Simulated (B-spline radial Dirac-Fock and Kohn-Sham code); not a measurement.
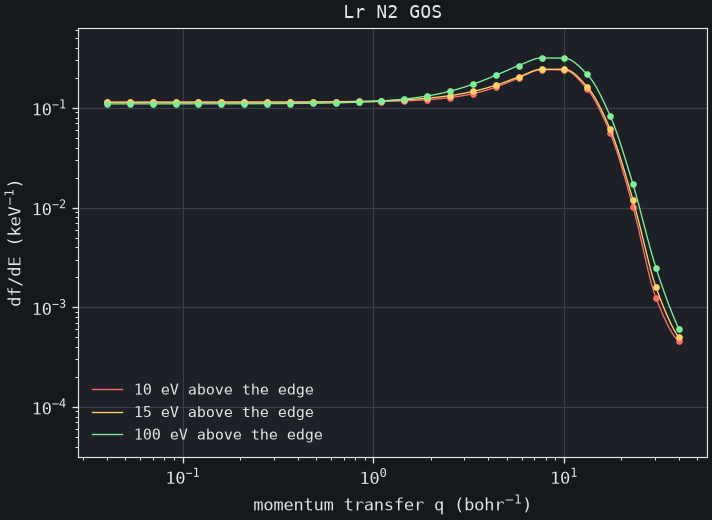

The generalised oscillator strength of one subshell against momentum transfer, at the energies in the key. Species: neutral lawrencium, N2 (4p1/2) edge at 1957.1 eV (a computed orbital energy). The calculation used first Born approximation, a Dirac–Hartree–Slater potential with a Latter tail, continuum alone (no white lines) (a radial B-spline solver).

Q: Is there a maximum at finite q at 100 eV above the edge?

A: Yes, 0.317 keV⁻¹ near q = 7.6 bohr⁻¹.
